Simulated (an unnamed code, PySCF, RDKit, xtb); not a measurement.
**YH3O3: ranking a sample of isomers**

A sample of isomers of YH3O3 is drawn. Aim: find which of them has the lowest free energy at 298.15 K, then its properties. The sample is small against all isomers, and the most stable one of this formula need not be in it. One structure proposed beforehand is put among the starts (marked given), to see whether the search confirms or beats it.

Plan: many cheap relaxations first (GFN2-xTB), then density-functional screening, relaxation at PBE0-D4/def2-SVP, vibrations and a final energy. The numbers are computed, not measured.

1 further run of the same task is left out (set aside as unsound or not needed).

## 1. Candidates

Isomers were drawn by moving bonds and hydrogen atoms under normal valences; this is a sample, not all of them. O–O, O–halogen and N–halogen bonds and N–N–N chains are not drawn. That gives 1 candidate.

```
label             SMILES     spin
 c273  [OH][Y]([OH])[OH]  singlet
```

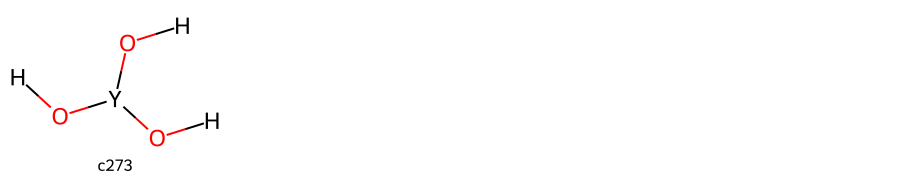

Structural formulas of the candidates.

Candidates are built by distance geometry, with a force field where one applies, in up to four conformers (letters a to d). 6 more come from a given structure, shaken or with two atoms exchanged.

## 2. Cheap relaxation of all starts

All 8 starts are relaxed the same way. One of them, c245 (given structure shaken), in full:

start.xyz reads:

```xyz
7
c245
O     -1.392238    -1.148921     0.629631
O      1.545443     1.133711     1.148534
O      0.232281     0.168391    -1.930020
Y      0.395862     0.574963    -0.442016
H     -1.475588    -1.125148     1.825171
H      2.088873     0.525433     0.731848
H     -1.403348    -0.499272    -2.137459
```

Launch:

```bash
xtb start.xyz --gfn 2 --opt
```

Log (excerpt; [...] marks lines left out):

```text
* xtb version 6.7.1
[...]
          :  # basis functions                  25          :
[...]
          :  # electrons                        24          :
[...]
          :  Hamiltonian                  GFN2-xTB          :
[...]
          :  net charge                          0          :
          :  unpaired electrons                  0          :
[...]
   *** convergence criteria satisfied after 49 iterations ***
[...]
   *** GEOMETRY OPTIMIZATION CONVERGED AFTER 31 ITERATIONS ***
[...]
   *** convergence criteria satisfied after 3 iterations ***
[...]
         ::                     SUMMARY                     ::
         :::::::::::::::::::::::::::::::::::::::::::::::::::::
         :: total energy             -14.968464102282 Eh    ::
         :: gradient norm              0.000582429702 Eh/a0 ::
         :: HOMO-LUMO gap              2.217457378409 eV    ::
         ::.................................................::
         :: SCC energy               -15.026579962544 Eh    ::
         :: -> isotropic ES            0.120193034912 Eh    ::
         :: -> anisotropic ES         -0.003062500925 Eh    ::
         :: -> anisotropic XC         -0.006178404905 Eh    ::
         :: -> dispersion             -0.002601132058 Eh    ::
         :: repulsion energy           0.058115860262 Eh    ::
         :: add. restraining           0.000000000000 Eh    ::
         :: total charge               0.000000000000 e     ::
         :::::::::::::::::::::::::::::::::::::::::::::::::::::
[...]
        12        2.0000           -0.4355130             -11.8509 (HOMO)
        13                         -0.3540229              -9.6335 (LUMO)
[...]
     #   Z          covCN         q      C6AA      α(0)
     1   8          1.493    -0.540    23.922     6.595
     2   8          1.493    -0.541    23.929     6.596
     3   8          1.494    -0.541    23.936     6.597
     4  39          2.729     0.653   290.635    36.846
     5   1          1.029     0.323     0.641     1.251
     6   1          1.025     0.323     0.642     1.251
     7   1          1.021     0.323     0.642     1.252
[...]
     #   Z sym  total        # sym  WBO       # sym  WBO       # sym  WBO
 ---------------------------------------------------------------------------
     1   8      2.082 --     4      0.964     5      0.859     3      0.129
                             2      0.128
     2   8      2.081 --     4      0.963     6      0.859     3      0.129
                             1      0.128
     3   8      2.081 --     4      0.962     7      0.859     1      0.129
                             2      0.129
     4  39      2.993 --     1      0.964     2      0.963     3      0.962
     5   1      0.896 --     1      0.859
     6   1      0.896 --     2      0.859
     7   1      0.896 --     3      0.859
 ---------------------------------------------------------------------------
[...]
molecular dipole:
                 x           y           z       tot (Debye)
 q only:       -0.187       0.400       0.020
   full:       -0.507       1.078       0.057       3.031
molecular quadrupole (traceless):
[...]
          | TOTAL ENERGY              -14.968464102282 Eh   |
          | GRADIENT NORM               0.000582429702 Eh/α |
          | HOMO-LUMO GAP               2.217457378409 eV   |
           -------------------------------------------------
[...]
```

## 3. The minima found

8 of the 8 relaxations converged; 4 ended on a minimum already found. 4 distinct structures remain:

```
label    start         SMILES after     spin  energy (kcal/mol)
c273a    given  [OH][Y]([OH])[OH] ‡  singlet                0.0
 c113  altered  [OH][YH]1[O][OH]1 ‡  singlet               17.2
 c764  altered  [OH][Y]([OH])[OH] ‡  triplet               64.0
 c901  altered  [O][YH]([OH])[OH] ‡  triplet               85.6
```

‡ marks the bonded skeleton alone, with all bonds drawn single: no Lewis structure was assigned that passes a check against the bond lengths.

GFN2-xTB has no spin polarisation, so it can't rank spin states and is rough for open shells.

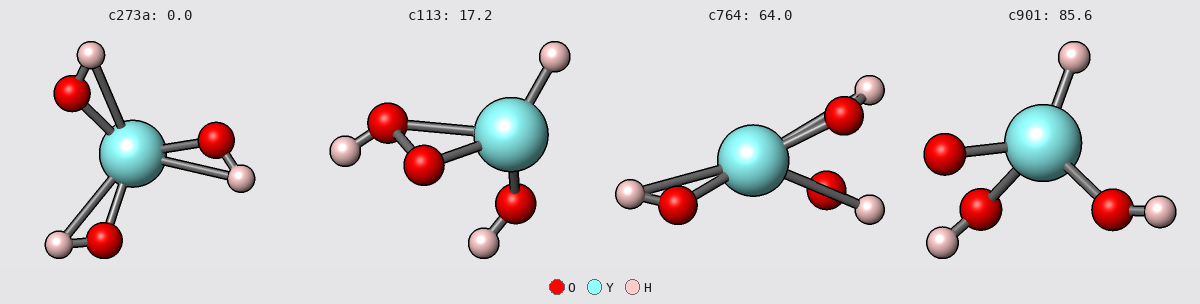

The 4 lowest minima that did not fall apart, with their GFN2-xTB energies in kcal/mol.

## 4. Screening with a density functional

A choice of the minima (the low ones first, few conformers of a pattern, up to a cap) and the lowest that fell apart get a single point at r2SCAN-D4/def2-SVP on the tight-binding geometry, and one at HF/STO-3G for comparison. The lowest singlets are also tried as triplets at the same geometry (label ending in t). The first, c273a:

input.yaml reads:

```yaml
crystal:
  periodic: [false, false, false]
  atoms:
    - {symbol: O, position_ang: [-1.409800, -0.633400, 0.984640]}
    - {symbol: O, position_ang: [1.464970, 0.708600, 0.844530]}
    - {symbol: O, position_ang: [-0.049810, -0.077330, -1.829830]}
    - {symbol: Y, position_ang: [-0.297080, 0.636600, -0.017780]}
    - {symbol: H, position_ang: [-1.173350, -0.743440, 1.916880]}
    - {symbol: H, position_ang: [2.215690, 0.780540, 0.237730]}
    - {symbol: H, position_ang: [-0.750600, -0.671570, -2.136170]}
basis:
  gaussian: {orbitals: def2-SVP}
hamiltonian: {xc: r2scan, dispersion: d4}
scf: {lower_state_search: "off"}
output: {orbitals: {seedname: orbitals}}
```

Launch:

```bash
dft run input.yaml --threads 2 --pin off --max-ram 5220MiB --events-out events.jsonl --progress --plain --runs-dir runs
```

Log (excerpt; [...] marks lines left out):

```text
Warning: RAYON_NUM_THREADS=2 ignored (pool sized by the plan → 2); use --threads N
Functional definition: r2SCAN
  name "r2SCAN"
[...]
892 factors; their error is unknown
[...]
mean field -7229.57010720 eV, -265.6818010609 hartree, gradient 1.1e-6 eV, S^2 0.000000; 0 other end points of the search recorded, 0 dependent functions left out
reference -7229.57013379 eV, -265.6818020382 hartree; 19, 19 occupied and 69, 69 virtual orbitals, 892 factors
Total energy: -7229.59486310 eV, -265.6827108236 hartree
Checks for a lower state left out: stability, starts, cluster_reference, orbital_swaps, neighbouring_geometries, increment
```

It took 1.4 s on 2 threads of Arm Neoverse V2, shared host.

Relative energies in kcal/mol, each column from its lowest structure that stays in one piece:

| label | SMILES | spin | GFN2-xTB | HF/STO-3G | r2SCAN-D4/def2-SVP |
| --- | --- | --- | --- | --- | --- |
| c273a | [OH][Y]([OH])[OH] ‡ | singlet | 0.0 | 0.0 | 0.0 |
| c764 | [OH][Y]([OH])[OH] ‡ | triplet | 64.0 | 68.4 | 92.8 |
| c113 | [OH][YH]1[O][OH]1 ‡ | singlet | 17.2 | 101.2 | 130.8 |
| c901 | [O][YH]([OH])[OH] ‡ | triplet | 85.6 | 94.5 | 144.7 |
| c113t | [OH][YH]1[O][OH]1 ‡ | triplet | – | – | 202.3 |

‡ marks the bonded skeleton alone, with all bonds drawn single: no Lewis structure was assigned that passes a check against the bond lengths.

## 5. Relaxing the best candidates

3 candidates are relaxed at PBE0-D4/def2-SVP (chosen among the lowest in one piece, with other spins of them). The first, c273a:

Changes to input.yaml since step 4:

```diff
@@ -12,4 +12,4 @@
   gaussian: {orbitals: def2-SVP}
-hamiltonian: {xc: r2scan, dispersion: d4}
+hamiltonian: {xc: {name: PBE0}, dispersion: d4}
 scf: {lower_state_search: "off"}
-output: {orbitals: {seedname: orbitals}}
+relax: {f_tol: 0.003}
```

Launch:

```bash
dft run input.yaml --threads 2 --pin off --max-ram 5220MiB --events-out events.jsonl --progress --plain --runs-dir runs
```

Log (excerpt; [...] marks lines left out):

```text
Warning: RAYON_NUM_THREADS=2 ignored (pool sized by the plan → 2); use --threads N
[...]
Functional definition: PBE0
  name "PBE0"
[...]
897 factors; integrals over basis functions are off by at most 2.5e-4 eV
[...]
mean field -7225.27902280 eV, -265.5241066179 hartree, gradient 4.0e-6 eV, S^2 0.000000; 0 other end points of the search recorded, 0 dependent functions left out
[...]
reference -7225.27907612 eV, -265.5241085772 hartree; 19, 19 occupied and 69, 69 virtual orbitals, 897 factors
relax step   1: F+E_penalty+E_count = -7225.36666715 eV  Δ(F+E_penalty+E_count) = +0.000e0 eV  max|allowed force component| = 1.994e0 eV/Å  Δτ_max = 0.0000 Å  (15 SCF iters, accepted)
[...]
relax step   3: F+E_penalty+E_count = -7226.01511016 eV  Δ(F+E_penalty+E_count) = -3.895e-1 eV  max|allowed force component| = 8.127e-1 eV/Å  Δτ_max = 0.2000 Å  (24 SCF iters, accepted)
[...]
relax step  11: F+E_penalty+E_count = -7226.30313343 eV  Δ(F+E_penalty+E_count) = -1.658e-5 eV  max|allowed force component| = 1.047e-3 eV/Å  Δτ_max = 0.0015 Å  (14 SCF iters, accepted)
Total energy: -7226.30318667 eV, -265.5617439459 hartree
Atom 0 at    -1.278743    -0.552142     1.472976 Å, force    -0.000662    -0.000641     0.000538 eV/Å
Atom 1 at     1.782221     0.844849     0.468961 Å, force     0.001033     0.000163     0.000383 eV/Å
Atom 2 at    -0.503502    -0.292592    -1.942000 Å, force     0.000049    -0.000367    -0.001047 eV/Å
Atom 3 at     0.000100    -0.000198    -0.000104 Å, force    -0.000202     0.000458     0.000264 eV/Å
Atom 4 at    -1.881647    -0.812520     2.166710 Å, force     0.000647     0.000448    -0.000642 eV/Å
Atom 5 at     2.621858     1.242882     0.690629 Å, force    -0.000924    -0.000290    -0.000404 eV/Å
Atom 6 at    -0.740266    -0.430279    -2.857171 Å, force     0.000060     0.000228     0.000908 eV/Å
Dipole moment:     0.000161    -0.000401    -0.000024 e Å
Checks for a lower state left out: stability, starts, cluster_reference, orbital_swaps, neighbouring_geometries, increment
```

Wall time 14 s (2 threads of Arm Neoverse V2, shared host).

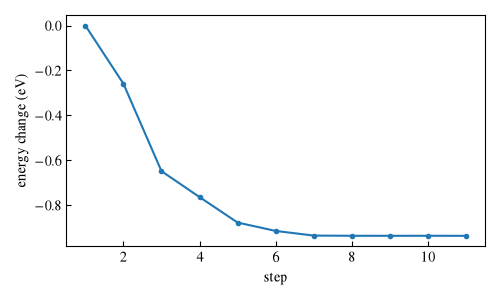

Energy along the run, all evaluated steps.

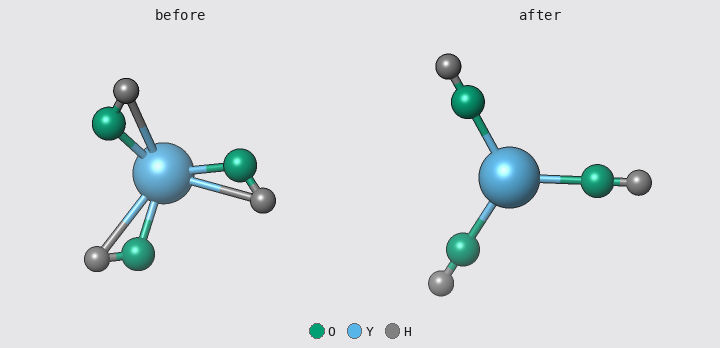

Before and after, at one scale.

After the run. Bond lengths: O1–Y4 2.027 Å, O2–Y4 2.027 Å, O3–Y4 2.027 Å, O1–H5 0.955 Å, O2–H6 0.955 Å, O3–H7 0.955 Å. Angles: O1–Y4–O2 120.0°, O1–Y4–O3 120.0°, O2–Y4–O3 120.0°, Y4–O1–H5 180.0°, Y4–O2–H6 180.0°, Y4–O3–H7 180.0°.

## 6. The relaxed candidates

```csv
label,spin,r2SCAN-D4/def2-SVP (kcal/mol),"PBE0-D4/def2-SVP, relaxed (kcal/mol)",time
c273a,singlet,0.0,0.0,14 s
c764,triplet,92.8,97.8,42 s
c113,singlet,130.8,112.7,18 s
```

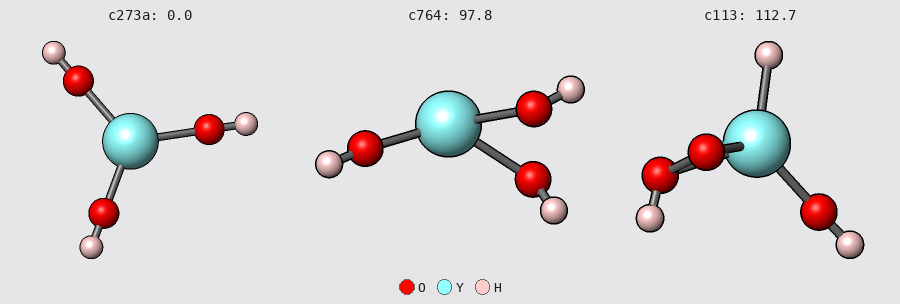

The relaxed structures, with energies at PBE0-D4/def2-SVP in kcal/mol.

## 7. Are they minima? Harmonic frequencies

The lowest few in one piece go on as finalists. Harmonic vibrations at PBE0-D4/def2-SVP test each finalist and give the zero-point energy and the thermal terms. The first, c273a:

input.yaml reads:

```yaml
crystal:
  periodic: [false, false, false]
  atoms:
    - {symbol: O, position_ang: [-1.278743, -0.552142, 1.472976]}
    - {symbol: O, position_ang: [1.782221, 0.844849, 0.468961]}
    - {symbol: O, position_ang: [-0.503502, -0.292592, -1.942000]}
    - {symbol: Y, position_ang: [0.000100, -0.000198, -0.000104]}
    - {symbol: H, position_ang: [-1.881647, -0.812520, 2.166710]}
    - {symbol: H, position_ang: [2.621858, 1.242882, 0.690629]}
    - {symbol: H, position_ang: [-0.740266, -0.430279, -2.857171]}
basis:
  gaussian:
    orbitals: def2-SVP
phonons: {}
scf:
  lower_state_search: off
hamiltonian:
  xc: {name: PBE0}
  dispersion: d4
magnetization:
  spin_polarized: false
  initial_magnetization: 0
```

Launch:

```bash
dft run input.yaml --threads 2 --pin off --max-ram 5220MiB --events-out events.jsonl --progress --plain --runs-dir runs
```

Log (excerpt; [...] marks lines left out):

```text
Warning: RAYON_NUM_THREADS=2 ignored (pool sized by the plan → 2); use --threads N
Functional definition: PBE0
  name "PBE0"
[...]
894 factors; integrals over basis functions are off by at most 2.8e-4 eV
[...]
mean field -7226.21347418 eV, -265.5584470727 hartree, gradient 6.4e-6 eV, S^2 0.000000; 0 other end points of the search recorded, 0 dependent functions left out
[...]
reference -7226.21352768 eV, -265.5584490387 hartree; 19, 19 occupied and 69, 69 virtual orbitals, 894 factors
[...]
894 factors; integrals over basis functions are off by at most 2.8e-4 eV
mean field -7226.21335546 eV, -265.5584427097 hartree, gradient 1.3e-6 eV, S^2 0.000000; 0 other end points of the search recorded, 0 dependent functions left out
[...]
reference -7226.21340895 eV, -265.5584446755 hartree; 19, 19 occupied and 69, 69 virtual orbitals, 894 factors
[...]
894 factors; integrals over basis functions are off by at most 2.8e-4 eV
[...]
Total energy: -7226.30319913 eV, -265.5617444039 hartree
Atom 0 at    -1.278743    -0.552142     1.472976 Å, force    -0.000737    -0.000678     0.000553 eV/Å
Atom 1 at     1.782221     0.844849     0.468961 Å, force     0.001004     0.000141     0.000154 eV/Å
Atom 2 at    -0.503502    -0.292592    -1.942000 Å, force     0.000160    -0.000320    -0.001126 eV/Å
Atom 3 at     0.000100    -0.000198    -0.000104 Å, force    -0.000208     0.000471     0.000607 eV/Å
Atom 4 at    -1.881647    -0.812520     2.166710 Å, force     0.000668     0.000457    -0.000679 eV/Å
Atom 5 at     2.621858     1.242882     0.690629 Å, force    -0.000950    -0.000301    -0.000405 eV/Å
Atom 6 at    -0.740266    -0.430279    -2.857171 Å, force     0.000063     0.000230     0.000897 eV/Å
Dipole moment:     0.000160    -0.000400    -0.000024 e Å
Vibrations: 63.42 141.23 141.25 259.74 330.19 330.38 464.24 464.32 481.43 629.75 643.20 643.25 4021.99 4022.04 4023.41 cm⁻¹, zero-point energy 1.032779 eV
Checks for a lower state left out: stability, starts, cluster_reference, orbital_swaps, neighbouring_geometries, increment
```

Run time: 47 s. Hardware: 2 threads of Arm Neoverse V2, shared host.

## 8. Thermal terms of the finalists

At 298.15 K and 1 atm, ideal gas, rigid rotor and harmonic oscillator:

| label | SMILES | spin | point group | lowest mode (cm⁻¹) | zero-point (kcal/mol) | G − E (kcal/mol) |
| --- | --- | --- | --- | --- | --- | --- |
| c273a | [OH][Y]([OH])[OH] ‡ | singlet | D3h | 63 | 23.8 | 4.9 |
| c764 | [OH][Y]([OH])[OH] ‡ | triplet | C1 | 53 | 23.3 | 2.3 |
| c113 | [OH][YH]1[O][OH]1 ‡ | singlet | C1 | 76 | 21.6 | 1.7 |

Chiral structures get −RT ln 2 for their mirror image.

‡ marks the bonded skeleton alone, with all bonds drawn single: no Lewis structure was assigned that passes a check against the bond lengths.

## 9. Last filter: a higher level

Single points at CCSD(T)/def2-SVP + MP2/def2-TZVPP - MP2/def2-SVP on the refined geometries decide the order.

c273a, CCSD(T)/def2-SVP:

input.yaml reads:

```yaml
crystal:
  periodic: [false, false, false]
  atoms:
    - {symbol: O, position_ang: [-1.278743, -0.552142, 1.472976]}
    - {symbol: O, position_ang: [1.782221, 0.844849, 0.468961]}
    - {symbol: O, position_ang: [-0.503502, -0.292592, -1.942000]}
    - {symbol: "Y", position_ang: [0.000100, -0.000198, -0.000104]}
    - {symbol: H, position_ang: [-1.881647, -0.812520, 2.166710]}
    - {symbol: H, position_ang: [2.621858, 1.242882, 0.690629]}
    - {symbol: H, position_ang: [-0.740266, -0.430279, -2.857171]}
basis:
  gaussian: {orbitals: def2-SVP}
correlation: {method: ccsd_t, frozen_orbitals: {H: 0, O: 1, "Y": 0}}
```

Launch:

```bash
dft run input.yaml --threads 2 --pin off --max-ram 5220MiB --events-out events.jsonl --progress --plain --runs-dir runs
```

Log (excerpt; [...] marks lines left out):

```text
Warning: RAYON_NUM_THREADS=2 ignored (pool sized by the plan → 2); use --threads N
Functional definition: HF
  name "HF"
[...]
858 factors; integrals over basis functions are off by at most 8.2e-4 eV
[...]
mean field -7190.25642875 eV, -264.2370500256 hartree, gradient 1.2e-6 eV, S^2 0.000000; 0 other end points of the search recorded, 0 dependent functions left out
3 core orbitals not correlated: weight in the atoms' cores, before any rotation towards them, 1.000 or more for the frozen orbitals, at most 0.000 for the correlated occupied ones
reference -7190.25642875 eV, -264.2370500256 hartree; 16, 16 occupied and 69, 69 virtual orbitals, 858 factors
second order -20.56956655 eV of doubles, -0.00000000 eV of singles
cycle   1  -20.32498620 eV  change    2.4e-1 eV  update   1.3e-1
[...]
cycle   9  -20.93540765 eV  change    2.0e-6 eV  update   2.1e-5
perturbative correction -0.48284618 eV, -0.0177442700 hartree
Total energy: -7211.67468258 eV, -265.0241563363 hartree
```

It took 5.1 s on 2 threads of Arm Neoverse V2, shared host.

## 10. c273a at MP2/def2-TZVPP

input.yaml reads:

```yaml
crystal:
  periodic: [false, false, false]
  atoms:
    - symbol: O
      position_ang: [-1.278743, -0.552142, 1.472976]
    - symbol: O
      position_ang: [1.782221, 0.844849, 0.468961]
    - symbol: O
      position_ang: [-0.503502, -0.292592, -1.942000]
    - symbol: "Y"
      position_ang: [0.000100, -0.000198, -0.000104]
    - symbol: H
      position_ang: [-1.881647, -0.812520, 2.166710]
    - symbol: H
      position_ang: [2.621858, 1.242882, 0.690629]
    - symbol: H
      position_ang: [-0.740266, -0.430279, -2.857171]
basis:
  gaussian: {orbitals: def2-TZVPP}
correlation: {method: mp2, frozen_orbitals: {H: 0, O: 1, "Y": 0}}
```

Launch:

```bash
dft run input.yaml --threads 2 --pin off --max-ram 5220MiB --events-out events.jsonl --progress --plain --runs-dir runs
```

Log:

```text
Warning: RAYON_NUM_THREADS=2 ignored (pool sized by the plan → 2); use --threads N
Functional definition: HF
  name "HF"
  exchange = exact_x
  correlation = 0
1228 factors; integrals over basis functions are off by at most 9.4e-4 eV
mean field evaluation 1: about -7188.9890 eV, gradient 7.4e1 eV
mean field evaluation 2: about -7189.0698 eV, gradient 7.4e1 eV
mean field evaluation 4: about -7198.2264 eV, gradient 2.1e0 eV
mean field evaluation 8: about -7198.2863 eV, gradient 1.4e-1 eV
mean field -7198.28638787 eV, -264.5321455806 hartree, gradient 2.4e-6 eV, S^2 0.000000; 0 other end points of the search recorded, 0 dependent functions left out
3 core orbitals not correlated: weight in the atoms' cores, before any rotation towards them, 1.000 or more for the frozen orbitals, at most 0.000 for the correlated occupied ones
reference -7198.28638787 eV, -264.5321455806 hartree; 16, 16 occupied and 172, 172 virtual orbitals, 1228 factors
second order -27.16087174 eV of doubles, -0.00000000 eV of singles
Total energy: -7225.44725961 eV, -265.5302892067 hartree
```

Wall time 1.9 s (2 threads of Arm Neoverse V2, shared host).

## 11. c764 at CCSD(T)/def2-SVP

input.yaml reads:

```yaml
crystal:
  periodic: [false, false, false]
  atoms:
    - {symbol: O, position_ang: [-1.574694, -0.750860, 1.904516]}
    - {symbol: O, position_ang: [1.449984, 0.090674, -0.245228]}
    - {symbol: O, position_ang: [-0.338883, 0.022950, -1.501646]}
    - {symbol: Y, position_ang: [-0.283748, -1.059428, 0.411827]}
    - {symbol: H, position_ang: [-2.188150, -0.459626, 2.577674]}
    - {symbol: H, position_ang: [1.554296, 1.044151, -0.362243]}
    - {symbol: H, position_ang: [0.198537, -0.279629, -2.251267]}
basis:
  gaussian: {orbitals: def2-SVP}
magnetization: {spin_polarized: true, initial_magnetization: 2}
correlation: {method: ccsd_t, frozen_orbitals: {H: 0, O: 1, "Y": 0}}
scf: {omitted_lower_state_checks: [cluster_reference]}
```

Launch:

```bash
dft run input.yaml --threads 2 --pin off --max-ram 5220MiB --events-out events.jsonl --progress --plain --runs-dir runs
```

Log (excerpt; [...] marks lines left out):

```text
Warning: RAYON_NUM_THREADS=2 ignored (pool sized by the plan → 2); use --threads N
Functional definition: HF
  name "HF"
[...]
859 factors; integrals over basis functions are off by at most 9.9e-4 eV
[...]
mean field -7186.08473916 eV, -264.0837432610 hartree, gradient 6.1e-6 eV, S^2 2.025623; 6 other end points of the search recorded, 0 dependent functions left out
3 core orbitals not correlated: weight in the atoms' cores, before any rotation towards them, 1.000 or more for the frozen orbitals, at most 0.000 for the correlated occupied ones
reference -7186.08473916 eV, -264.0837432610 hartree; 17, 15 occupied and 68, 70 virtual orbitals, 859 factors
second order -19.70171325 eV of doubles, -0.00000000 eV of singles
cycle   1  -19.65896595 eV  change    4.3e-2 eV  update   1.5e-1
[...]
cycle  17  -20.53611989 eV  change   -5.6e-6 eV  update   2.6e-5
perturbative correction -0.55122729 eV, -0.0202572294 hartree
Total energy: -7207.17208634 eV, -264.8586889764 hartree
Checks for a lower state left out: cluster_reference
```

Wall time 27 s (2 threads of Arm Neoverse V2, shared host); peak memory 0.77 GiB.

[end of part 1 of 2]
